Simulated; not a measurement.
**Generalised stacking fault on (111) (glide set) of a GaP-AlP solid solution (72 atoms), the geometry as built**

Zinc-blende GaP lattice (a = 5.4569 Å, the value set for the mixture), cell with z along [111], 1 x 3 x 2 periods; the third cell vector is tilted by 0.167 of 1/2[11-2] and lengthened by 0.2 Å, so the cell holds one fault (glide set); displaced by a Gaussian of 0.01 Å; 18 of 36 Ga sites given to Al at random (lattice constant by Vegard's rule between GaP and AlP).

Calculated values (Kohn-Sham DFT, revPBE, PAW (set soft_2), plane waves; cutoff 420 eV, k-mesh 5×3×2, gaussian smearing of 0.025 eV) for the geometry as built.

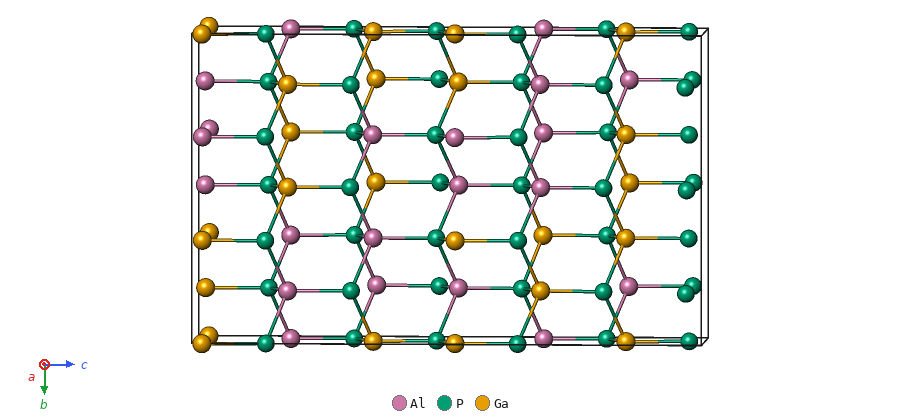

The structure (aluminium pink, phosphorus teal, gallium orange). Bonds to atoms that aren't drawn are left out. Some periodic images of atoms are drawn too.

Cell vectors (Å):

```
6.683 0.000 0.000
0.000 11.576 0.000
1.114 0.000 19.103
```

Positions (Å):

```
1 Al 3.340 1.906 0.376
2 P 3.363 1.931 2.747
3 Ga 5.560 1.934 3.547
4 P 5.587 1.949 5.912
5 Ga 6.690 0.010 0.386
6 P 6.657 11.575 2.776
7 Al 2.234 0.003 3.540
8 P 2.222 11.575 5.902
9 Ga 4.445 0.007 6.707
10 P 4.456 11.555 9.076
11 Al 3.336 5.791 0.381
12 P 3.341 5.790 2.753
13 Ga 5.557 5.780 3.544
14 P 5.569 5.777 5.888
15 Al 6.692 3.854 0.405
16 P 6.674 3.849 2.754
17 Ga 2.225 3.860 3.536
18 P 2.232 3.855 5.917
19 Al 4.454 3.861 6.683
20 P 4.474 3.864 9.043
21 Ga 1.119 1.912 6.681
22 P 1.114 1.920 9.039
23 Ga 3.326 1.933 9.839
24 P 3.335 1.935 12.203
25 Al 5.580 1.919 12.985
26 P 5.557 1.946 15.365
27 Ga 6.683 11.564 9.848
28 P 6.674 0.004 12.187
29 Al 2.231 11.573 12.990
30 P 2.227 11.572 15.342
31 Ga 4.464 0.003 16.153
32 P 4.459 11.566 18.517
33 Ga 3.340 9.634 0.396
34 P 3.341 9.634 2.761
35 Al 5.578 9.654 3.544
36 P 5.565 9.650 5.918
37 Ga 6.684 7.722 0.403
38 P 6.686 7.729 2.758
39 Al 2.211 7.716 3.532
40 P 2.235 7.704 5.921
41 Al 4.484 7.718 6.703
42 P 4.458 7.720 9.061
43 Ga 1.125 5.780 6.677
44 P 1.117 5.787 9.083
45 Al 3.334 5.788 9.856
46 P 3.342 5.791 12.209
47 Al 5.567 5.777 13.008
48 P 5.563 5.792 15.356
49 Al 6.683 3.866 9.839
50 P 6.690 3.852 12.226
51 Al 2.230 3.878 12.984
52 P 2.239 3.854 15.394
53 Ga 4.449 3.837 16.158
54 P 4.476 3.843 18.510
55 Al 1.104 1.939 16.150
56 P 1.108 1.939 18.501
57 Al 1.094 9.624 6.701
58 P 1.112 9.658 9.047
59 Al 3.327 9.632 9.848
60 P 3.331 9.652 12.212
61 Ga 5.557 9.638 13.006
62 P 5.556 9.670 15.354
63 Ga 6.665 7.726 9.853
64 P 6.689 7.713 12.209
65 Ga 2.237 7.709 12.964
66 P 2.214 7.712 15.355
67 Ga 4.461 7.713 16.143
68 P 4.461 7.720 18.497
69 Ga 1.123 5.791 16.163
70 P 1.109 5.779 18.550
71 Al 1.133 9.664 16.126
72 P 1.112 9.643 18.523
```

Predict the forces and charges.

Columns: atom, q, fx, fy, fz (forces in eV/Å, q the Löwdin charge in e).

```
1 0.48 -0.011 0.309 1.371
2 -0.18 -0.372 -0.053 -0.185
3 0.07 0.157 -0.027 0.160
4 -0.10 -0.285 -0.218 -0.077
5 0.15 -0.019 -0.107 1.332
6 -0.19 0.359 0.120 -0.360
7 0.41 -0.061 0.021 -0.072
8 -0.18 -0.002 -0.300 -0.086
9 0.08 0.088 0.130 0.070
10 -0.10 -0.120 0.158 -0.121
11 0.48 -0.042 -0.131 1.155
12 -0.18 -0.143 0.054 -0.257
13 0.08 0.182 0.099 -0.136
14 -0.18 0.029 0.132 0.196
15 0.48 -0.005 -0.164 1.314
16 -0.10 0.072 0.092 -0.094
17 0.08 0.060 -0.065 0.111
18 -0.10 0.023 -0.113 -0.255
19 0.40 0.057 0.007 0.121
20 -0.27 -0.246 0.029 0.048
21 0.07 0.045 0.148 0.127
22 -0.09 -0.151 0.132 0.088
23 0.07 0.194 -0.058 -0.022
24 -0.27 0.098 0.038 0.052
25 0.41 -0.220 0.074 0.178
26 -0.18 0.179 -0.259 -0.272
27 0.07 -0.021 0.162 -0.113
28 -0.18 0.161 -0.178 0.271
29 0.41 -0.190 0.108 -0.022
30 -0.27 -0.025 0.310 0.102
31 0.09 -0.130 0.074 0.182
32 -0.22 0.030 -0.369 -1.310
33 0.16 -0.020 0.055 1.099
34 -0.27 -0.001 0.099 -0.104
35 0.41 -0.146 -0.138 0.125
36 -0.27 -0.034 0.014 -0.243
37 0.15 0.004 -0.034 1.176
38 -0.19 -0.199 -0.150 -0.064
39 0.41 0.211 -0.061 0.251
40 -0.26 0.123 0.180 -0.268
41 0.41 -0.201 -0.108 -0.025
42 -0.26 -0.188 -0.131 -0.076
43 0.07 -0.138 -0.020 0.351
44 -0.19 -0.077 0.092 -0.366
45 0.41 0.195 -0.049 -0.107
46 -0.26 0.177 -0.082 -0.099
47 0.40 0.064 0.101 -0.062
48 -0.10 0.072 -0.189 0.136
49 0.40 0.106 -0.183 0.200
50 -0.35 -0.079 0.052 -0.277
51 0.41 0.011 -0.194 0.441
52 -0.18 -0.247 0.051 -0.483
53 0.09 0.118 0.345 0.170
54 -0.35 0.059 0.165 -0.968
55 0.42 0.051 -0.197 0.093
56 -0.31 0.047 -0.224 -1.166
57 0.41 0.223 0.158 -0.084
58 -0.18 0.007 -0.232 0.054
59 0.40 0.053 0.079 0.084
60 -0.18 0.074 -0.054 -0.210
61 0.07 0.089 0.082 -0.096
62 -0.09 0.284 -0.241 0.089
63 0.07 0.219 0.010 0.025
64 -0.09 -0.176 -0.055 0.051
65 0.07 -0.150 0.120 0.397
66 -0.10 0.107 0.103 -0.128
67 0.09 -0.106 0.164 0.078
68 -0.22 0.056 -0.006 -1.126
69 0.09 -0.111 -0.017 0.228
70 -0.23 0.040 0.382 -1.436
71 0.41 -0.255 -0.211 0.449
72 -0.18 0.047 0.168 -1.603
```

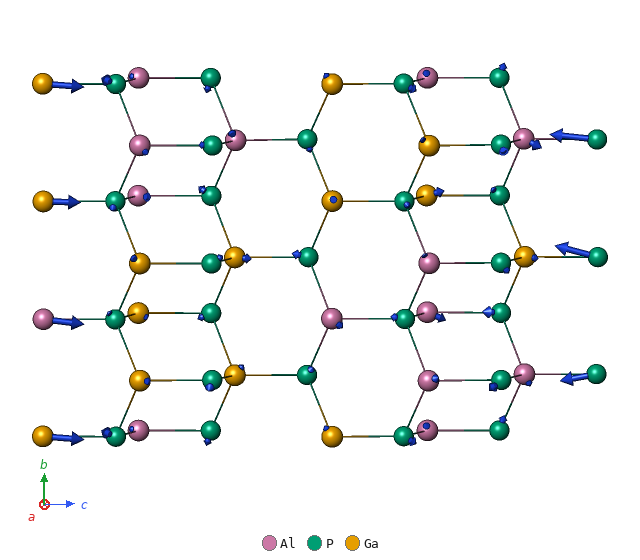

The forces as arrows, the longest 1.61 eV/Å. Drawn is a slice 4 Å thick, seen along the normal of the bc plane.

 The Löwdin charges lack the electrons that the projection spills, 0.030 e an atom on average.

The r.m.s. force component is 0.339 eV/Å; the longest force, 1.61 eV/Å, acts on P72.

Run time: 10 min on 4 threads of Arm Neoverse V2, shared host (SCF and DOS, revPBE, AlGaP2, 72 atoms, k-mesh 5×3×2, cutoff 420 eV).

[Logs are printed without paths, hosts, clocks, repeated set-up lines and the standing remarks that a program may print on its own settings, such as how far it seeks lower states.]

[Hosts, paths, dates, database ids (printed as entryN), source tags and the programs' standing remarks are cut or masked in the printed files.]
